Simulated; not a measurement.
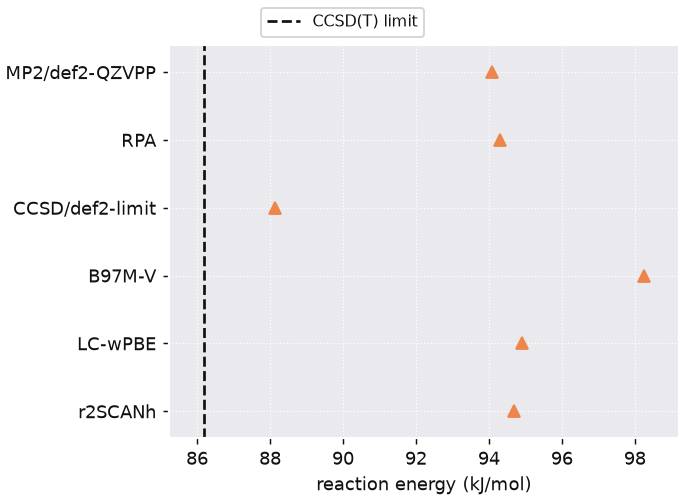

Electronic reaction energy of GaH₂F ([F][GaH2]) + SiNH₅ (N[SiH3]) → GaSiNH₆ (N[SiH2][GaH2]) + HF (F) (SMILES in brackets) at several levels (functionals in def2-TZVPP unless a basis is named), isolated molecules at PBE0-D4 triple-zeta geometries, minima by their frequencies, no zero-point or thermal terms. The line is frozen-core CCSD(T) at the basis limit (MP2 extrapolated from triple and quadruple zeta, plus CCSD(T) less MP2 in a smaller set). RPA holds a correlation term that converges slowly with the basis, so part of the distance to the limit is basis error. No dispersion term is added to LC-wPBE and r2SCANh. The distance of MP2/def2-QZVPP to the limit includes basis error. The limit lies 5.8 kJ/mol from CCSD(T)/def2-TZVPP, so the line itself is uncertain by a part of that.

Which level comes closest to the line (CCSD(T) limit), and which misses most?

Closest CCSD/def2-limit (88.1 kJ/mol), against 86.2 kJ/mol; farthest B97M-V (98.2 kJ/mol).

What do zero-point energy and temperature add?

Zero-point change 0.1 kJ/mol; at 298.15 K and 1 bar the CCSD(T) limit plus thermal terms gives an enthalpy of reaction of 90.2 and a free energy of 91.9 kJ/mol (harmonic PBE0-D4 modes, ideal gas).

Note: no scalar relativity up to krypton; outer-core shells are correlated without core-valence functions, which makes the correlated values less sure.
